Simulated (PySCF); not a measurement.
**C3H9BN2O (SMILES C/C=C/OB(N)N): density, localisation and related maps**

```yaml
atoms:
  - { symbol: C, position_ang: [2.8157, 0.3406, 0.0579] }
  - { symbol: C, position_ang: [1.3645, -0.0056, -0.0169] }
  - { symbol: C, position_ang: [0.6713, -0.4867, 1.0066] }
  - { symbol: O, position_ang: [-0.6242, -0.8668, 1.0078] }
  - { symbol: B, position_ang: [-1.6579, -0.2667, 0.3136] }
  - { symbol: N, position_ang: [-2.8447, -1.0201, 0.2131] }
  - { symbol: N, position_ang: [-1.5759, 1.0373, -0.2242] }
  - { symbol: H, position_ang: [3.2061, 0.1575, 1.0559] }
  - { symbol: H, position_ang: [2.9726, 1.3907, -0.1900] }
  - { symbol: H, position_ang: [3.3861, -0.2546, -0.6553] }
  - { symbol: H, position_ang: [0.8812, 0.1393, -0.9727] }
  - { symbol: H, position_ang: [1.1479, -0.6701, 1.9659] }
  - { symbol: H, position_ang: [-2.9109, -1.9458, 0.5910] }
  - { symbol: H, position_ang: [-3.6960, -0.6797, -0.1902] }
  - { symbol: H, position_ang: [-0.7817, 1.6319, -0.0756] }
  - { symbol: H, position_ang: [-2.3617, 1.5077, -0.6308] }
```

Geometry: GFN2-xTB.

Level of theory: PySCF, PBE0/pcSseg-1, SCF density, gas phase, non-relativistic.

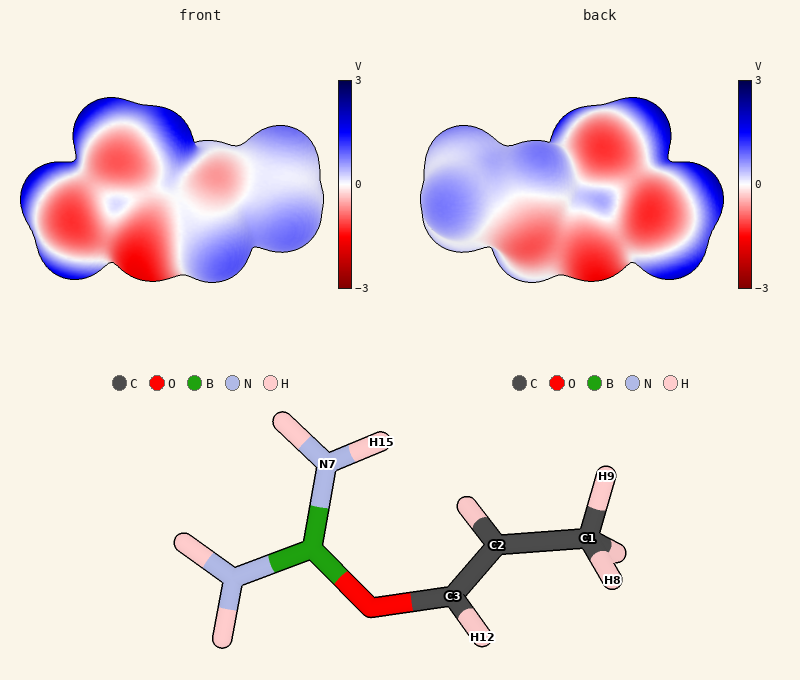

Figure 1. The electrostatic potential painted on the density surface at 0.004 e/bohr³, seen from the front and from behind; red is negative and blue positive. The bare structure is drawn below in the same view.

**Where is the surface potential most negative and most positive?**

The most negative region (about −1.6 V, or −37 kcal/mol for a unit charge) lies over O4, the most positive (about +2.2 V, or +51 kcal/mol for a unit charge) over H14 and H16. O4 is a likely acceptor of a hydrogen bond.

**How polar is the molecule by this calculation?**

Its dipole moment is 1.62 D.

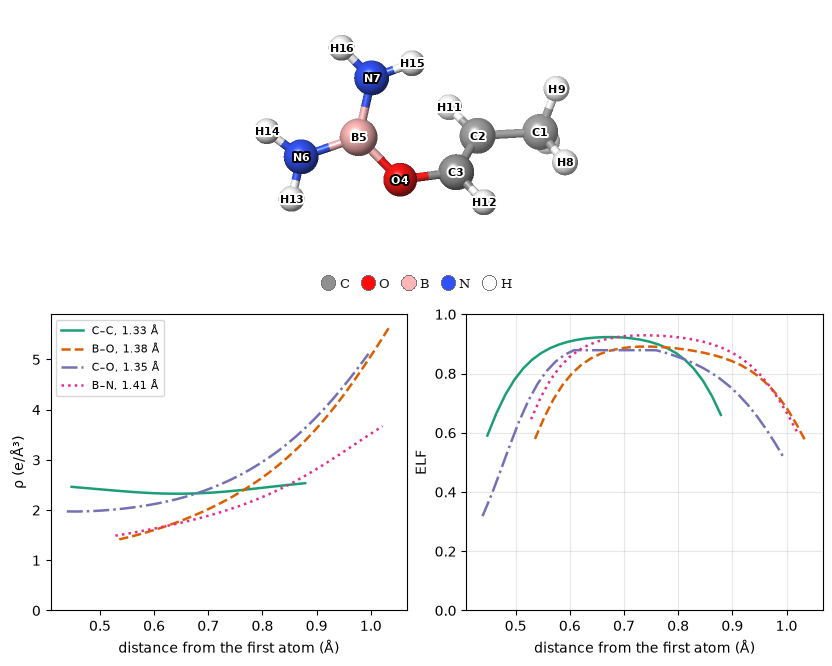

Figure 2. Electron density and ELF along straight lines between neighbouring atoms. The curves leave out the atomic cores. The structure is drawn too.

**What kind of bonding do the profiles show?**

C–C (1.33 Å): ρ is about 2.3 e/Å³ halfway; the ELF peaks at about 0.90 between the atoms: a multiple bond.
B–O (1.38 Å): ρ is about 2 e/Å³ halfway; the ELF peaks at about 0.90 between the atoms, as expected for a polar covalent bond.
C–O (1.35 Å): ρ is about 2.3 e/Å³ halfway, with its minimum of 2 e/Å³ about 0.5 Å from C; the ELF peaks at about 0.90 between the atoms, as expected for a polar covalent bond.
B–N (1.41 Å): ρ at the midpoint is about 1.9 e/Å³; the ELF peaks at about 0.95 between the atoms; a short, strongly polar bond.

Timing: the PBE0/pcSseg-1 NMR shielding run behind this (16 atoms in its input) took 42 s of wall time on one thread of Arm Neoverse N1, with a peak memory of 0.73 GiB. The host was shared, so the time is rough.
